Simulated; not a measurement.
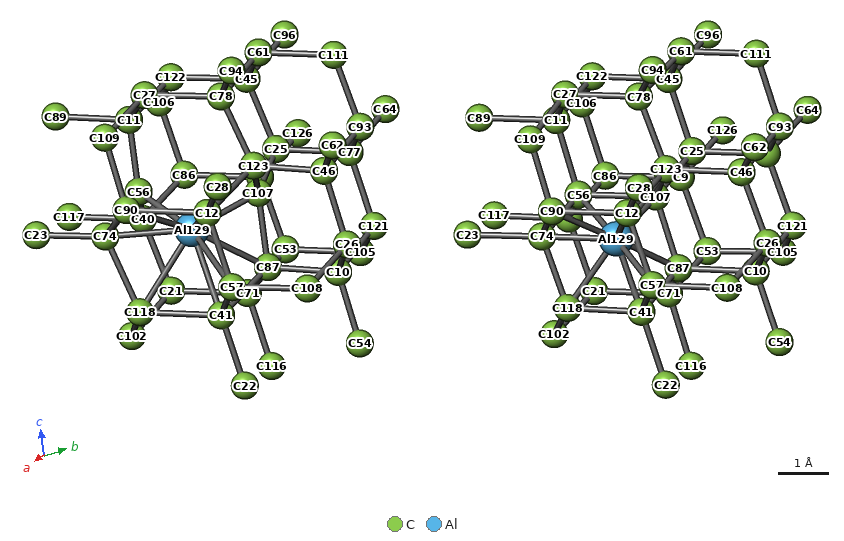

Two geometries of a defect cell of composition C₁₂₈Al (cell charge +1), drawn at one scale. One is the start of a relaxation, the other its converged end. The picture is a ball-and-stick view of the atoms within 4.2 Å of the atom that moves most (axes of the cell of the calculation (origin shifted)), seen slightly off an axis.

Theory: DFT, PBEsol, PAW, plane waves. Settings: plane-wave cutoff 420 eV; k-point mesh 1 × 1 × 1; mesh shifted by (0.25, 0.25, 0.25); no spin polarisation; atoms relaxed in a fixed cell; force threshold 0.03 eV/Å; at most 80 steps.

Which of the two is the end point?

Answer. The left one is the relaxed one. The atoms of the start lie slightly off their symmetric places, so part of the fall in energy undoes that. The energy falls by 13.485 eV per cell of the calculation in 16 geometry steps. The largest force component goes from 8.1 to 0.011 eV/Å. The largest move is that of C107, 0.50 Å roughly along [−2 3 0]. Largest moves by element: C 0.50 Å, Al 0.33 Å. The lattice vectors keep their values. Near-neighbour distances that change, for instance: C56–C107 1.582 → 2.433 Å, C57–Al129 1.777 → 2.158 Å, C77–C107 2.472 → 2.123 Å, C12–Al129 1.533 → 1.832 Å. Among the angles between lasting bonds that change: C25–C107–Al129 176.6° → 142.0°, C71–C87–Al129 126.8° → 109.9°, C77–C25–C107 107.1° → 93.0°.

Limits of the set-up: the cell is charged, on a uniform background, and energies carry no finite-size correction.

Timing: the PBEsol relaxation behind this (129 atoms in its input) took 23 s on one NVIDIA GB300 GPU, with 8 threads of Arm Neoverse V2. Command: `dft run in.yaml --threads 8 --pin off --max-ram 118750MiB --runs-dir r --events-out ev --progress --plain --backend cuda --devices 0,`. The host was shared, so the time is rough. The program was a development build.
